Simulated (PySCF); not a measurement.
The calculation's input:

```
{"job": {"kind": "nmr", "xc": "PBE0", "basis": "pcSseg-1", "pop": false}, "charge": 0, "multiplicity": 1}
F      1.909600     0.629800    -1.284200
C      1.799300     0.113900    -0.053200
F      2.665500    -0.938500    -0.028700
F      2.196200     1.001000     0.834200
C      0.350200    -0.247300     0.136800
C     -0.145900    -1.562300     0.086900
C     -1.504200    -1.817300     0.233800
P     -2.710500    -0.555500     0.230100
C     -1.765100     0.914800     0.331800
C     -0.392600     0.895100     0.280200
H      0.475600    -2.429600     0.016200
H     -1.764000    -2.873300     0.210400
H     -2.343000     1.808400     0.365600
H      0.135000     1.838100     0.428900
```

Command:

```sh
OMP_NUM_THREADS=1 python probes_run.py task.json out
```

Geometry: GFN2-xTB, MD frame at 250 fs, 200 K.

Level of theory: PBE0/pcSseg-1, SCF density, gas phase, non-relativistic in PySCF 2.14.0.

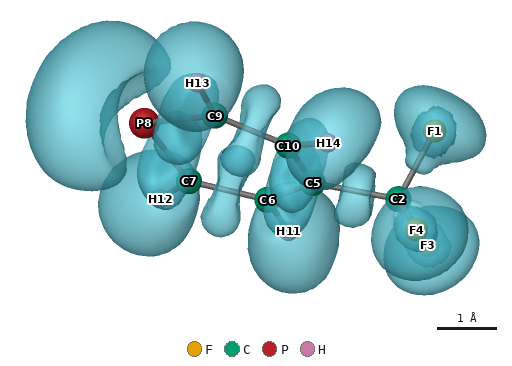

C$_{6}$H$_{4}$F$_{3}$P (SMILES FC(F)(F)c1ccpcc1). Isosurface of the ELF at 0.75 (cyan), seen at an oblique angle. Core shells and regions of very low density are left out.

Describe the localisation domains.

The ELF exceeds this value in five regions between bonded C–C atoms (shared pairs), two regions between bonded C–P atoms (shared pairs), four regions around hydrogen nuclei, three regions on F in which the atom's valence shell and bonds are merged and one lobe on P, pointing away from the bonds (lone pairs). Along the contacts the grid gives the following. C–F (1.32 Å): the ELF peaks at about 0.85 between the atoms, as expected for a polar covalent bond. C–C (1.37 Å): the ELF peaks at about 0.95 between the atoms (a covalent bond).

Cost: the PBE0/pcSseg-1 NMR shielding run behind this (14 atoms in its input) took 1.7 min on one thread of Intel Xeon at 2.5 GHz, with a peak memory of 0.86 GiB. The host was shared with other jobs.
